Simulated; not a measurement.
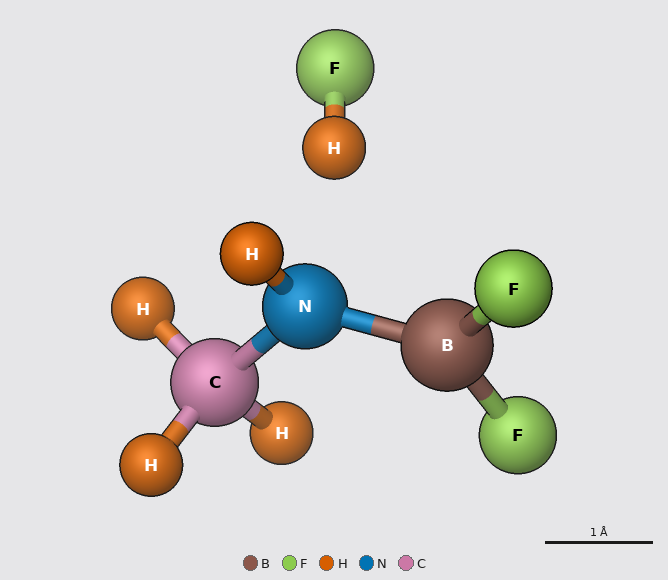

Rendered structure (ball-and-stick style).

Computed geometry: PBE0-D4/def2-TZVP optimisation.

Describe the molecule.

The species is CH₅BF₃N. Judged by distances it falls into 2 fragments: CH4BF2N, HF. This geometry has C1 symmetry. Coordination, clear cases only: 1 B trigonal planar; 1 C tetrahedral.

The PBE0-D4/def2-TZVP run behind this (11 atoms in its input) took 32 s on 8 threads of Arm Neoverse V2. The host was shared with other jobs. The program was a development build.
